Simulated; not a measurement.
# Twisted h-SiC/h-AlN monolayer on bilayer, 27.80°: density of states by layer

Twisted h-SiC/h-AlN monolayer on bilayer, 27.80°. The cell has 78 atoms, relaxed with the functional used here. Computed with PBE (a plane-wave cutoff of 420 eV and the Γ point alone).

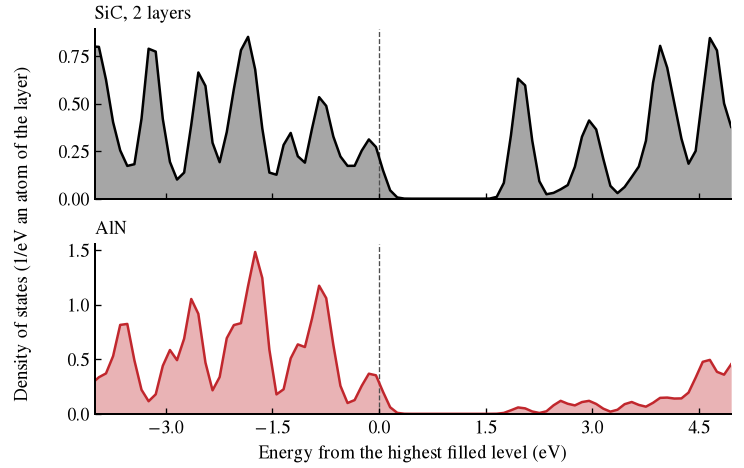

Near the highest filled level the states are shared between the layers. The lowest empty states lie on SiC (96 % of those in the first 0.3 eV). The gap of the stack is 2.0 eV. Gaps from PBE are as a rule too small.

The run (SCF and DOS, PBE+D3(BJ), AlSi2C2N, 78 atoms, k-mesh 1×1×1, cutoff 420 eV) took 23 s on 4 threads of Arm Neoverse V1, shared host.
